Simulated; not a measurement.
The system is ReW in the B2 ordering, space group Pm-3m.

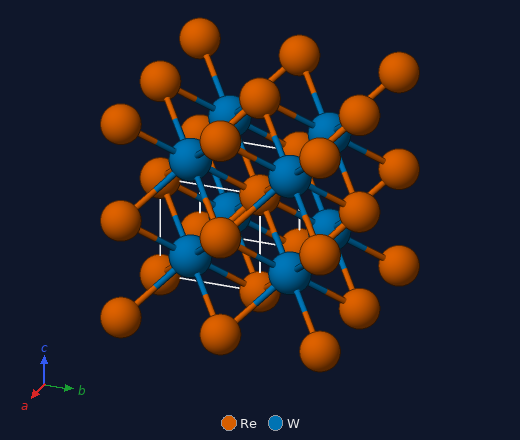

The structure (rhenium orange, tungsten blue). 2×2×2 cells are drawn. Some periodic images of atoms are drawn too.

Symmetry: Pm-3m, No. 221, cubic system. The conventional cell has a = 3.147 Å, b = 3.147 Å, c = 3.147 Å, α = 90.00°, β = 90.00°, γ = 90.00°. Re has 8 W at 2.73 Å nearest. W has 8 Re at 2.73 Å nearest. Farther neighbours are not listed.

```
Re W
1.0
     3.14700    0.00000    0.00000
     0.00000    3.14700    0.00000
     0.00000    0.00000    3.14700
Re W
1 1
Direct
  0.00000 0.00000 0.00000
  0.50000 0.50000 0.50000
```

Method: DFT PBE, scalar-relativistic, plane waves, PAW; PAW set soft_1. Run with cutoff 420 eV, 8×8×8 k-mesh, Fermi-Dirac occupations, smearing width 0.25 eV, 12×12×12 scattering mesh, 2×2×2 q-mesh, PAW set soft 1. A wide smearing, an electronic temperature of thousands of kelvin, holds the lattice stable and may only mask the instability. No spin–orbit coupling, which matters for Re and W. The structure is a hand-built model.

The structure was built from a prototype and need not be the compound's stable phase.

**Question.** Give the Eliashberg function α²F against phonon energy at this level of theory.

λ = 2∫α²F(ω)/ω dω weights soft modes most: the lower half of the spectrum holds 18 % of the area but 23 % of λ. The coupling constant from the curve is λ = 1.2; modes below 13.5 meV give half. The most distinct maxima of the Eliashberg function α²F (α²F) lie at 11.27, 12.98 and 22.07 meV, the highest at 13.0 meV.

The Eliashberg function α²F has structure finer than the step of the table below, so its rows give means over 1 meV, whole bins alone (the curve runs from 0.095 to 24.2 meV). Peaks (meV: height): α²F 11.3: 1.37, 13.0: 1.46, 22.1: 0.582; α²F tr 11.3: 1.48, 13.0: 1.45, 22.1: 0.601.

Eliashberg function α²F against phonon energy; means over each step:

| phonon energy (meV) | α²F | α²F tr |
| --- | --- | --- |
| 2 | 4.2e-5 | 0 |
| 3 | 2.0e-4 | 9.4e-5 |
| 4 | 0.00122 | 5.9e-4 |
| 5 | 0.00274 | 0.00141 |
| 6 | 0.00502 | 0.00303 |
| 7 | 0.00904 | 0.00662 |
| 8 | 0.0161 | 0.0136 |
| 9 | 0.0288 | 0.0274 |
| 10 | 0.110 | 0.100 |
| 11 | 0.924 | 0.969 |
| 12 | 1.16 | 1.26 |
| 13 | 1.26 | 1.25 |
| 14 | 1.03 | 0.971 |
| 15 | 0.876 | 0.807 |
| 16 | 0.674 | 0.628 |
| 17 | 0.410 | 0.380 |
| 18 | 0.315 | 0.288 |
| 19 | 0.261 | 0.248 |
| 20 | 0.266 | 0.267 |
| 21 | 0.412 | 0.424 |
| 22 | 0.521 | 0.540 |
| 23 | 0.257 | 0.247 |

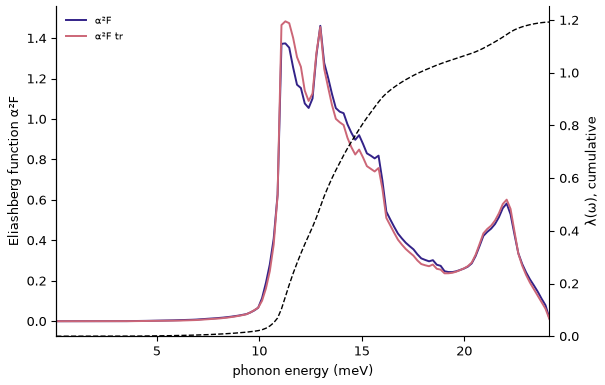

Eliashberg function α²F, plotted against phonon energy. The dashed line is the running λ.

Run time: 45 s on 4 threads of Arm Neoverse V2, shared host (DFPT phonons and electron-phonon coupling, PBE, ReW, 2 atoms, k-mesh 8×8×8, cutoff 420 eV, q-mesh 2×2×2, dense mesh 12×12×12).

[Logs are printed without paths, hosts, clocks, repeated set-up lines and the standing remarks that a program may print on its own settings, such as how far it seeks lower states.]

[Hosts, paths, dates, database ids (printed as entryN), source tags and the programs' standing remarks are cut or masked in the printed files.]
